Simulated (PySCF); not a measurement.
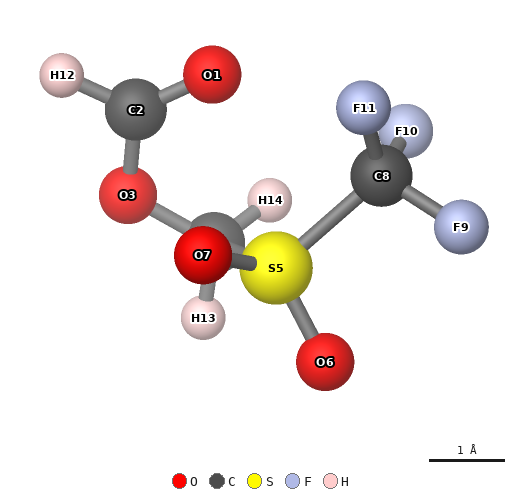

Starting structure of C₃H₃F₃O₄S. Style: ball-and-stick. Shown at a tilt.

The start comes from GFN2-xTB. Its atoms were then displaced at random by about 0.01 Å.

Level of theory: PySCF 2.14.0, density-fitted response routines, PBE0-D3(BJ)/def2-SVP geometry optimisation, gas phase.

```xyz
14

O     1.0413   -1.1437    0.8312
C     1.9283   -0.6738    0.1993
O     1.7642   -0.0360   -0.9678
C     0.4907    0.1044   -1.3656
S    -0.4874    0.9946   -0.0346
O    -1.4487    1.8173   -0.7032
O     0.4487    1.6215    0.8648
C    -1.5435   -0.2497    0.9471
F    -2.7817    0.2582    1.0570
F    -1.6416   -1.4004    0.2827
F    -1.1199   -0.4862    2.1751
H     3.0003   -0.7223    0.4777
H     0.3919    0.7567   -2.2466
H    -0.0497   -0.8556   -1.5248
```

What does the optimiser find from here?

Over 25 geometry steps the energy falls by 30.2 kJ/mol. The largest move after the best rigid fit is that of O1, 0.37 Å. By element the largest moves are O 0.37 Å, C 0.16 Å, F 0.15 Å, H 0.15 Å, S 0.13 Å. Some distances before and after: O3–C4 1.342 → 1.391 Å, C4–S5 1.876 → 1.834 Å, C8–F9 1.343 → 1.318 Å, S5–O6 1.431 → 1.455 Å. Among the angles between lasting bonds that change: O6–S5–O7 118.5° → 123.9°, O3–C4–H13 112.6° → 108.1°, S5–C8–F11 114.7° → 110.7°. The run took 3.4 min on 1 thread of AMD EPYC 9R45 96-Core Processor, with other jobs on the host.

Final geometry:

```xyz
14

O     1.2088   -1.4516    0.7253
C     2.0388   -0.7907    0.1792
O     1.7805    0.0485   -0.8378
C     0.4506    0.1230   -1.2388
S    -0.5876    1.0682   -0.0586
O    -1.5785    1.7481   -0.8786
O     0.2828    1.7445    0.8874
C    -1.5888   -0.1967    0.9236
F    -2.7771    0.3355    1.1252
F    -1.7253   -1.3134    0.2248
F    -1.0158   -0.4465    2.0745
H     3.1205   -0.7710    0.4092
H     0.4017    0.7457   -2.1408
H    -0.0178   -0.8587   -1.4021
```

The end point in the same view:

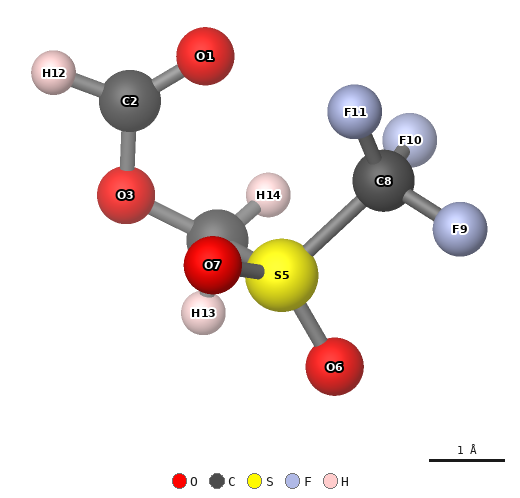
